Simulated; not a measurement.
# How well the gap of Al5GaP6 (zincblende [001] superlattice) can be computed

The study climbs from cheap functionals to G0W0 on Al5GaP6 (zincblende [001] superlattice) and then asks what each convergence step is worth.

Calculated with an electronic-structure code; density functionals, hybrids, G0W0, plane waves, PAW.

## (1) The structure

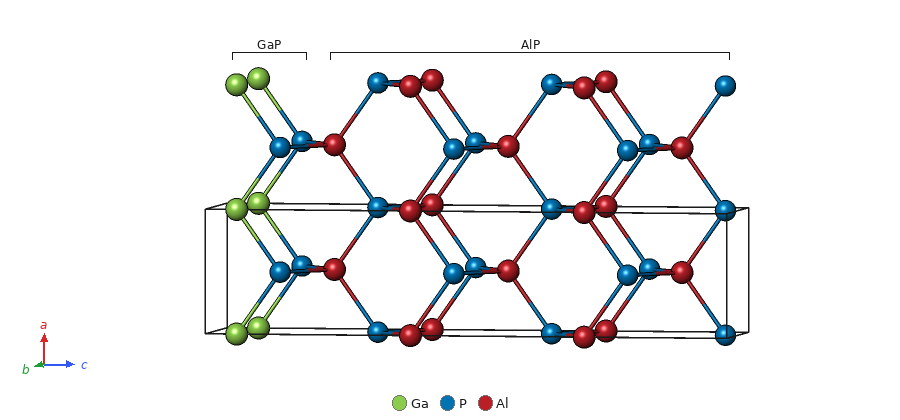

Start, viewed from the side, with the c axis across the page; gallium green, phosphorus blue, aluminium red. 2×1×1 cells are drawn. Some periodic images of atoms are drawn too.

The cell holds 12 atoms: 1 Ga, 6 P and 5 Al. Cell: a = 3.854 Å, b = 3.854 Å, c = 16.353 Å, α = 90.0°, β = 90.0°, γ = 90.0°. It derives from GaP. Regions: GaP, 2 atoms (1 Ga and 1 P); AlP, 10 atoms (5 Al and 5 P). The structure's axis is c.

The start is a generated structure, not a measured one.

## (2) Relaxing the structure

A relaxation at this level of theory: leftover forces would pass straight into the levels.

This step: DFT, PBEsol, plane waves, PAW; PAW set soft_1.

Contents of input.yaml:

```yaml
crystal:
  lattice:
    - [3.8542622876, 0.0, 0.0]
    - [0.0, 3.8542622876, 0.0]
    - [0.0, 0.0, 16.3532500344]
  atoms:
    - { symbol: Ga, position: [0.0, 0.0, 0.0416679406] }
    - { symbol: P, position: [0.5, 0.0, 0.1249885344] }
    - { symbol: Al, position: [0.5, 0.5, 0.2083091282] }
    - { symbol: P, position: [0.0, 0.5, 0.2916450094] }
    - { symbol: Al, position: [0.0, 0.0, 0.3749808906] }
    - { symbol: P, position: [0.5, 0.0, 0.4583167719] }
    - { symbol: Al, position: [0.5, 0.5, 0.5416526531] }
    - { symbol: P, position: [0.0, 0.5, 0.6249885344] }
    - { symbol: Al, position: [0.0, 0.0, 0.7083244156] }
    - { symbol: P, position: [0.5, 0.0, 0.7916602969] }
    - { symbol: Al, position: [0.5, 0.5, 0.8749961781] }
    - { symbol: P, position: [0.0, 0.5, 0.9583320594] }
kpoints:
  mp_grid: { grid: [6, 6, 2] }
hamiltonian:
  xc: pbesol
  pseudopotentials: { kind: paw, paw: { folder: soft_1 }, xc_functional: pbe }
scf:
  occupations: { method: fermi_dirac, width: 0.02 }
relax:
  f_tol: 0.015
  max_steps: 100
  cell: {}
output:
  write_density: true
  write_potential: true
  elf: true
  volumetric_format: npy
```

Command:

```bash
$ dft run input.yaml --threads 3 --pin off --max-ram 92160MiB --backend cuda --events-out ev --progress --plain --runs-dir out --devices 1 --max-vram 13GiB
```

Numbers of over 12 decimals in the logs are rounded to 6 here.

Output:

```text
Warning: at least one further symmetry operation maps every atom of the structure, as the run holds it, onto an atom to within 2.55e-5 (fractional), and is not used: no operation is sought that the atoms, as the run holds them, miss by more than 2.00e-5, twice crystal.symmetry.tolerance (1.0e-5). The run uses 4 unitary operations. The run imposes no operation that its atoms and lattice do not hold. Figures that only  [...]
GPUs: using 1 of 1 available (devices: 1).
Engine: dft, x86_64-unknown-linux-gnu
Pseudopotentials: kind: paw
Pseudopotential: Ga, paw, valence charge 13, recommended cutoff 420 eV (normal), soft_1/Ga.paw
Pseudopotential: P, paw, valence charge 5, recommended cutoff 420 eV (normal), soft_1/P.paw
Pseudopotential: Al, paw, valence charge 3, recommended cutoff 420 eV (normal), soft_1/Al.paw
Functional definition: PBEsol
  exchange = pbesol_x
  correlation = pbesol_c
device memory: the entry about to start is reckoned to put 3.0 GiB on a device that reports 48.4 GiB free (of which the cap on the GPU budget leaves the run 13.0 GiB)
GPU FFT provider: cuFFT
GPU libraries: cuBLAS 13.8.2, cuFFT 12.4.0, cuSOLVER 12.3.4
Crystal: 12 atoms, lattice volume = 242.933 Å³
Basis set: ecut = 420 eV, 4743 PW (Γ), exchange–correlation on 54×54×240 points (8 copies of the dense FFT grid, shifted against one another)
Bands: 41, of which v1, the nominal top of the filled ones, is band 29 counted from 1 (28 counted from 0)
Symmetry: 4 space group operations
Space group: Pmm2 (ITA 25), of the structure as read, at distance tolerance 6.2e-5 Å
k-points: 32 of 72
Non-local potential: Ga, projectors of the file, l = 0: 2, l = 1: 2, l = 2: 3, l = 3: 1
Non-local potential: P, projectors of the file, l = 0: 2, l = 1: 2, l = 2: 1
Non-local potential: Al, projectors of the file, l = 0: 2, l = 1: 2, l = 2: 1
PAW form: soft (Blöchl's): semilocal exchange-correlation on the pseudo side does not see the compensation charge
PAW frozen core: Ga, regenerated for the run's functional, and the local potential with it (the file was generated under x = pbe(κ = 0.804, μ = 0.219515), c = pbe(β = 0.066725))
PAW frozen core: P, regenerated for the run's functional, and the local potential with it (the file was generated under x = pbe(κ = 0.804, μ = 0.219515), c = pbe(β = 0.066725))
PAW frozen core: Al, regenerated for the run's functional, and the local potential with it (the file was generated under x = pbe(κ = 0.804, μ = 0.219515), c = pbe(β = 0.066725))
PAW one-centre angular grid: Ga, 590 points (default); XC on 64 Gauss nodes
PAW one-centre angular grid: P, 110 points (default); XC on 64 Gauss nodes
PAW one-centre angular grid: Al, 110 points (default); XC on 64 Gauss nodes
[...]
Internal energy: -10812.707811 eV  (E = F + TS)
E sigma→0 (E₀):  -10812.707811 eV
Fermi energy:    6.000497 eV
--- Per-component energies (eV) ---
  E_band       = -54.558823
  E_kinetic    = 639.445764
  E_local      = -3484.453419  (includes V_loc(G=0)·N_el)
  E_nonlocal   = 154.885541
  E_hartree    = 1838.678332
  E_xc         = -683.399498
  E_vxc        = -569.862669  (∫ρ·V_xc dr)
  E_paw        = -7496.256978  (= ΣΔE_a)
  E_vpaw       = -471.930592  (= ΣTr[D̂ρ^β])
  E_aug_tail   = -0.000225  (compensation charges beyond the density's cutoff)
  E_ewald      = -1782.842579
  E_core_change = 1.235251  (= ΣΔE_core)
  E_smearing   = -0.000000  (= −TS)
  E_closure    = -0.000000  (closes the sum)
  Σ components = -10812.707811   (vs F -10812.707811, Δ=0.00e0)
--- Forces (eV/Å), atoms counted from 1 ---
  atom   1  Ga     0.00000000     0.00000000     0.00001389
  atom   2  P      0.00000000     0.00000000     0.00004931
  atom   3  Al     0.00000000     0.00000000    -0.00153028
  atom   4  P      0.00000000     0.00000000     0.00016738
  atom   5  Al     0.00000000     0.00000000     0.00025004
  atom   6  P      0.00000000     0.00000000     0.00007286
  atom   7  Al     0.00000000     0.00000000    -0.00000144
  atom   8  P      0.00000000     0.00000000    -0.00007857
  atom   9  Al     0.00000000     0.00000000    -0.00024994
  atom  10  P      0.00000000     0.00000000    -0.00016098
  atom  11  Al     0.00000000     0.00000000     0.00150853
  atom  12  P      0.00000000     0.00000000    -0.00004120
  max |Σ_I F_I| component: 3.86e-7 eV/Å
--- Stress (GPa, compression-positive) ---
        0.001403       0.000000       0.000000
        0.000000       0.001363       0.000000
        0.000000       0.000000      -0.006865
  P = ⅓ Tr σ = -0.0014 GPa (-0.014 kbar)
--- Band table (eV; the first three rows and the last of 32) ---
  k-point 0: bands = [... 25 lower, 4.5263, 5.2733, 5.2814, 5.2814, 6.7193, 7.1649, 7.3990, 7.5037, ... 8 higher]
  k-point 1: bands = [... 25 lower, 4.9469, 4.9469, 5.1022, 5.1022, 6.7881, 6.9719, 7.5343, 7.7342, ... 8 higher]
  k-point 2: bands = [... 25 lower, 4.6498, 4.6816, 4.8002, 5.2183, 7.2182, 7.7676, 7.9061, 8.5135, ... 8 higher]
  k-point 31: bands = [... 25 lower, 2.8210, 2.8210, 2.8637, 2.8637, 7.1636, 7.1636, 7.3548, 7.3548, ... 8 higher]
--- Relaxed structure (3 steps of the walk, 3 accepted, 1 SCFs on fresh bases) ---
  F+E_penalty+E_count = -10812.70781139 eV   max|allowed force component| = 1.530e-3 eV/Å   (the final SCF, on the basis selected at the relaxed cell)
  cell:  # Å, volume = 244.9292 Å³
    - [3.867289, 0.0, 0.0]
    - [0.0, 3.867290, 0.0]
    - [0.0, 0.0, 16.376728]
  atoms:
    - { symbol: Ga, position: [0.0, 0.0, 0.041655] }
    - { symbol: P, position: [0.500000, 0.0, 0.124613] }
    - { symbol: Al, position: [0.500000, 0.5, 0.207769] }
    - { symbol: P, position: [0.0, 0.5, 0.291191] }
    - { symbol: Al, position: [0.0, 0.0, 0.374677] }
    - { symbol: P, position: [0.500000, 0.0, 0.458170] }
    - { symbol: Al, position: [0.500000, 0.5, 0.541655] }
    - { symbol: P, position: [0.0, 0.5, 0.625141] }
    - { symbol: Al, position: [0.0, 0.0, 0.708633] }
    - { symbol: P, position: [0.500000, 0.0, 0.792119] }
    - { symbol: Al, position: [0.500000, 0.5, 0.875542] }
    - { symbol: P, position: [0.0, 0.5, 0.958697] }
[key lines of the parts left out:]
SCF converged after 6 iterations
Free energy (F): -10812.707811 eV
```

Elapsed: 20 s, on 1 × NVIDIA H100 80GB HBM3 (shared by 6 runs) with 3 threads of AMD EPYC 7R13 (Zen 3), shared host; peak memory 0.99 GiB.

The steps of the relaxation:

```csv
step,energy less that of the first step (eV),largest force component (eV/Å),pressure (GPa),volume (Å³)
1,0.0000,0.0419,0.72,242.93
2,-0.0049,0.0032,0.15,244.49
3,-0.0051,0.0015,0.00,244.93
4*,-0.0053,0.0015,0.00,244.93
```

Relaxation steps marked * repeat the geometry before them on a plane-wave basis chosen anew for their cell, so energy and pressure can jump there.

The run keeps the 4 symmetry operations that it works with, so distortions that break them were not tested.

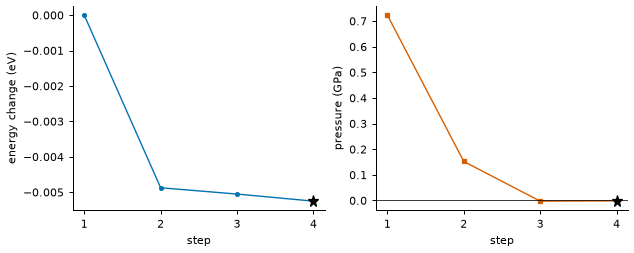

Energy and pressure along the relaxation. Stars mark steps on a basis chosen anew.

```csv
cell as run,before,after,change
a (Å),3.854,3.867,+0.3 %
b (Å),3.854,3.867,+0.3 %
c (Å),16.353,16.377,+0.1 %
volume (Å³/atom),20.24,20.41,+0.8 %
```

Final coordinates:

```cif
data_structure
_symmetry_space_group_name_H-M 'P 1'
_symmetry_Int_Tables_number 1
_cell_length_a 3.8673
_cell_length_b 3.8673
_cell_length_c 16.3767
_cell_angle_alpha 90.000
_cell_angle_beta 90.000
_cell_angle_gamma 90.000
_cell_volume 244.93
loop_
_atom_site_label
_atom_site_type_symbol
_atom_site_fract_x
_atom_site_fract_y
_atom_site_fract_z
_atom_site_occupancy
Ga1 Ga 0.00000 0.00000 0.04166 1
P2 P 0.50000 0.00000 0.12461 1
Al3 Al 0.50000 0.50000 0.20777 1
P4 P 0.00000 0.50000 0.29119 1
Al5 Al 0.00000 0.00000 0.37468 1
P6 P 0.50000 0.00000 0.45817 1
Al7 Al 0.50000 0.50000 0.54166 1
P8 P 0.00000 0.50000 0.62514 1
Al9 Al 0.00000 0.00000 0.70863 1
P10 P 0.50000 0.00000 0.79212 1
Al11 Al 0.50000 0.50000 0.87554 1
P12 P 0.00000 0.50000 0.95870 1
```

## (3) PBEsol bands

The cheap functional maps the bands first; the places of the edges decide which points the dearer methods must see.

Contents of input.yaml:

```yaml
crystal:
  lattice:
    - [3.8672889791, 0.0, 0.0]
    - [0.0, 3.8672899661, 0.0]
    - [0.0, 0.0, 16.3767280528]
  atoms:
    - { symbol: Ga, position: [0.0, 0.0, 0.0416550685] }
    - { symbol: P, position: [0.5, 0.0, 0.1246130322] }
    - { symbol: Al, position: [0.5, 0.5, 0.2077686445] }
    - { symbol: P, position: [0.0, 0.5, 0.2911913657] }
    - { symbol: Al, position: [0.0, 0.0, 0.3746771601] }
    - { symbol: P, position: [0.5, 0.0, 0.4581695879] }
    - { symbol: Al, position: [0.5, 0.5, 0.5416552581] }
    - { symbol: P, position: [0.0, 0.5, 0.625140945] }
    - { symbol: Al, position: [0.0, 0.0, 0.7086332974] }
    - { symbol: P, position: [0.5, 0.0, 0.7921190577] }
    - { symbol: Al, position: [0.5, 0.5, 0.875541765] }
    - { symbol: P, position: [0.0, 0.5, 0.9586972305] }
kpoints:
  mp_grid: { grid: [6, 6, 2] }
  band_path:
    path:
      - [[0.0, 0.0, 0.0], [0.0, 0.5, 0.0], [0.5, 0.5, 0.0], [0.0, 0.0, 0.0], [0.0, 0.0, 0.5], [0.0, 0.5, 0.5], [0.5, 0.5, 0.5], [0.0, 0.0, 0.5]]
      - [[0.0, 0.5, 0.0], [0.0, 0.5, 0.5]]
      - [[0.5, 0.5, 0.0], [0.5, 0.5, 0.5]]
    npoints: 10
hamiltonian:
  xc: pbesol
  pseudopotentials: { kind: paw, paw: { folder: soft_1 }, xc_functional: pbe }
scf:
  occupations: { method: fermi_dirac, width: 0.02 }
  n_extra_bands: 8
output:
  eigenvalues: true
  forces: true
  stress: true
  write_density: true
  write_potential: true
  elf: true
  volumetric_format: npy
```

Output:

```text
Warning: the atoms were moved onto the symmetric positions of the space group found under crystal.symmetry.tolerance 1.0e-5 (fractional; no operation is sought that the atoms, as they stand in a round, miss by more than twice it, and no atom is moved by as much as it), and the run uses the moved positions. Before a round's move an operation carried an atom to 4.34e-6 Å from where it should land, the largest such dist [...]
[...]
GPUs: using 1 of 1 available (devices: 1).
[...]
GPU FFT provider: cuFFT
GPU libraries: cuBLAS 13.8.2, cuFFT 12.4.0, cuSOLVER 12.3.4
Crystal: 12 atoms, lattice volume = 244.929 Å³
Basis set: ecut = 420 eV, 4831 PW (Γ), exchange–correlation on 54×54×240 points (8 copies of the dense FFT grid, shifted against one another)
Bands: 37, of which v1, the nominal top of the filled ones, is band 29 counted from 1 (28 counted from 0)
Symmetry: 8 space group operations
[...]
k-points: 20 of 72
[...]
GPU buffer pool allocated for 87480 grid points (all kernels)
[...]
SCF iter   1: F=—  HF=-10814.429788 eV  |F-HF|=—  |Δ(HF+E_count)|=         —  Δρ=4.47e-2  dr2=5.49e0  ethr=3.10e-3  ⟨swp⟩=10.0  Hψ=4206  notcnv=0
[...]
SCF iter   9: F=-10812.707811 eV  HF=-10812.707811 eV  |F-HF|=2.53e-10  |Δ(HF+E_count)|=   2.81e-8  Δρ=2.02e-6  dr2=1.41e-8  ethr=1.72e-10  ⟨swp⟩=21.6  Hψ=7302  notcnv=0
SCF 1 converged in 9 iterations: F = -10812.707811 eV  dr2 = 1.41e-8
[...]
NSCF: frozen V_eff on 93 k-points
SCF converged after 9 iterations
Free energy (F): -10812.707811 eV
[...]
Internal energy: -10812.707811 eV  (E = F + TS)
E sigma→0 (E₀):  -10812.707811 eV
Fermi energy:    6.000487 eV
[...]
--- Forces (eV/Å), atoms counted from 1 ---
  atom   1  Ga     0.00000000     0.00000000     0.00000000
  atom   2  P      0.00000000     0.00000000     0.00003015
  atom   3  Al     0.00000000     0.00000000    -0.00150765
  atom   4  P      0.00000000     0.00000000     0.00016421
  atom   5  Al    -0.00000000     0.00000000     0.00025038
  atom   6  P     -0.00000000     0.00000000     0.00007186
  atom   7  Al     0.00000000     0.00000000     0.00000000
  atom   8  P      0.00000000     0.00000000    -0.00007186
  atom   9  Al    -0.00000000     0.00000000    -0.00025038
  atom  10  P     -0.00000000     0.00000000    -0.00016421
  atom  11  Al     0.00000000     0.00000000     0.00150765
  atom  12  P      0.00000000     0.00000000    -0.00003015
  max |Σ_I F_I| component: 2.02e-28 eV/Å
--- Stress (GPa, compression-positive) ---
        0.001407       0.000000      -0.000000
        0.000000       0.001407       0.000000
       -0.000000       0.000000      -0.006838
  P = ⅓ Tr σ = -0.0013 GPa (-0.013 kbar)
--- Band table (eV; the first three rows and the last of 20) ---
  k-point 0: bands = [... 25 lower, 4.5263, 5.2733, 5.2814, 5.2814, 6.7193, 7.1649, 7.3990, 7.5037, ... 4 higher]
  k-point 1: bands = [... 25 lower, 4.9469, 4.9469, 5.1022, 5.1022, 6.7881, 6.9719, 7.5342, 7.7342, ... 4 higher]
  k-point 2: bands = [... 25 lower, 4.6498, 4.6816, 4.8002, 5.2183, 7.2182, 7.7676, 7.9060, 8.5135, ... 4 higher]
  k-point 19: bands = [... 25 lower, 2.8210, 2.8210, 2.8637, 2.8637, 7.1636, 7.1636, 7.3548, 7.3548, ... 4 higher]
```

Wall time 12 s (1 × NVIDIA H100 80GB HBM3 (shared by 6 runs) with 3 threads); peak memory 1 GiB; 13 s of CPU time.

This step gave:

* pressure: -0.001341 GPa
* filled bands: 29
* gap: 1.438 eV
* valence top at: Γ
* conduction bottom at: Γ
* least direct gap: 1.438 eV

The gap is direct, at Γ.

Electronic bands along the path, in eV, zero at the top of the highest nominally filled band:

```csv
point,band 26,band 27,band 28,band 29,band 30,band 31,band 32,band 33
Γ,-0.76,-0.01,0.00,0.00,1.44,1.88,2.12,2.22
X,-0.88,-0.88,-0.85,-0.82,2.56,3.07,3.07,3.17
M,-2.22,-2.21,-2.21,-2.20,1.44,1.44,2.07,2.40
Γ,-0.76,-0.01,0.00,0.00,1.44,1.88,2.12,2.22
Z,-0.33,-0.33,-0.18,-0.18,1.51,1.69,2.25,2.45
R,-0.84,-0.84,-0.81,-0.81,2.27,2.68,3.41,3.56
A,-2.46,-2.46,-2.42,-2.42,1.88,1.88,2.07,2.07
Z,-0.33,-0.33,-0.18,-0.18,1.51,1.69,2.25,2.45
jump to X,-0.88,-0.88,-0.85,-0.82,2.56,3.07,3.07,3.17
R,-0.84,-0.84,-0.81,-0.81,2.27,2.68,3.41,3.56
jump to M,-2.22,-2.21,-2.21,-2.20,1.44,1.44,2.07,2.40
A,-2.46,-2.46,-2.42,-2.42,1.88,1.88,2.07,2.07
```

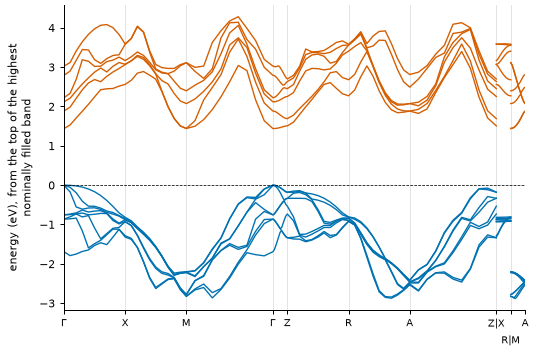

Electronic bands along the path; lines of filled and empty bands in two colours.

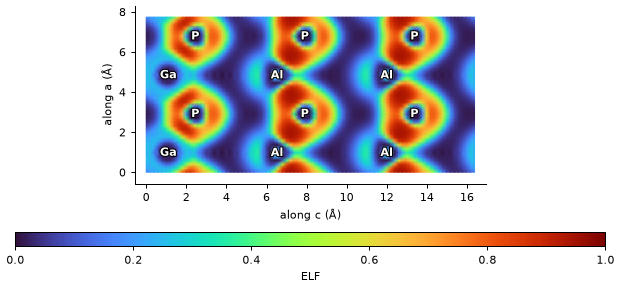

ELF in the ca plane at fractional y = 0.000, with atoms of Ga and P and Al within 0.2 Å of it. It is the smooth field of the valence electrons, not physical close to the nuclei. The map starts off the cell's origin, so that atoms lie inside it.

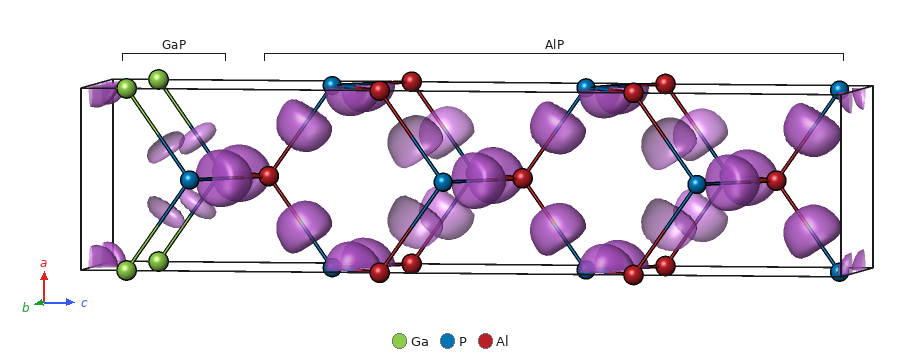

Surface of ELF = 0.85.

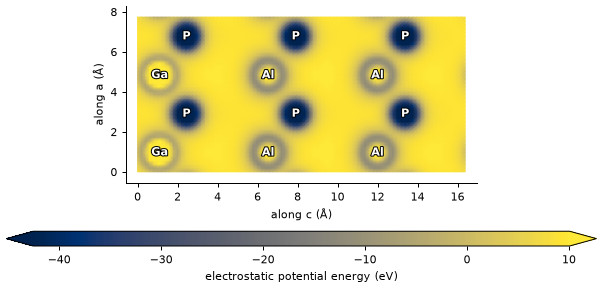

Electrostatic potential energy in the ca plane at fractional y = 0.000, with atoms of Ga and P and Al within 0.2 Å of it. With pseudopotentials it is smooth inside the atoms' cores, unlike the true potential. The map starts off the cell's origin, so that atoms lie inside it.

## (4) PBEsol+SOC

Spin-orbit coupling can split or shift the edges; a non-collinear run measures by how much.

This step: DFT, PBEsol with spin-orbit coupling, plane waves, PAW; PAW set soft_1.

input.yaml, the sections that differ from step 3:

```yaml
kpoints:
  mp_grid: { grid: [6, 6, 2] }
  band_path:
    path:
      - [0.0, 0.0, 0.0]
      - [0.0, 0.5, 0.0]
      - [0.5, 0.5, 0.0]
      - [0.0, 0.0, 0.5]
      - [0.0, 0.5, 0.5]
      - [0.5, 0.5, 0.5]
    npoints: 1
hamiltonian:
  xc: pbesol
  pseudopotentials: { kind: paw_fr, paw: { folder: soft_1 }, xc_functional: pbe }
scf:
  occupations: { method: fixed }
  n_extra_bands: 16
magnetization:
  noncollinear: true
  spin_orbit: true
# crystal, output: as in step 3
```

Output:

```text
[...]
GPUs: using 1 of 1 available (devices: 1).
[...]
non-collinear run that drives no moment, with spin-orbit: no starting moment large enough to seed its density (crystal.atoms[].spin), no starting occupations that ask for one, no magnetisation constraint and no magnetic field, so the semilocal B_xc is pinned to zero
[...]
k-point 0: bands = [... 54 lower, 5.2979, 5.2979, 5.3029, 5.3029, 6.7192, 6.7192, 7.1650, 7.1650, ... 12 higher]
  k-point 1: bands = [... 54 lower, 5.0841, 5.0841, 5.1223, 5.1223, 6.7879, 6.7879, 6.9719, 6.9719, ... 12 higher]
  k-point 2: bands = [... 54 lower, 4.7983, 4.8016, 5.2189, 5.2196, 7.2172, 7.2191, 7.7672, 7.7678, ... 12 higher]
  k-point 19: bands = [... 54 lower, 2.8626, 2.8626, 2.8664, 2.8664, 7.1613, 7.1613, 7.1653, 7.1653, ... 12 higher]
[key lines of the parts left out:]
SCF converged after 9 iterations
Magnetization: |M| = 0.0000 μB,  M = (+0.0000, +0.0000, +0.0000) μB
Free energy (F): -10812.810495 eV
Fermi energy:    5.302877 eV
P = ⅓ Tr σ = -0.0047 GPa (-0.047 kbar)
```

The job ended after 12 s (1 × NVIDIA H100 80GB HBM3 (shared by 6 runs) with 3 threads; peak memory 1.3 GiB; 9.1 s of CPU time).

Numbers from this step:

- pressure: -0.004652 GPa
- gap: 1.416 eV
- valence top at: Γ
- conduction bottom at: Γ
- least direct gap: 1.416 eV

The gap stands −0.02 eV against PBEsol.

(Part 1 of 2 ends here.)

[Paths, hosts, dates, memory and timing lines, banners, echoed tables and standing remarks are left out of the program output.]

[Logs are printed without paths, hosts, clocks, repeated set-up lines and the standing remarks that a program may print on its own settings, such as how far it seeks lower states.]

[Runs of the session that timed out or met a known fault of the program may be left out.]

[Cells called generated may have been cut or substituted from an entry of the Crystallography Open Database or the Materials Project.]

[Hosts, paths, dates, database ids (printed as entryN), source tags and the programs' standing remarks are cut or masked in the printed files.]
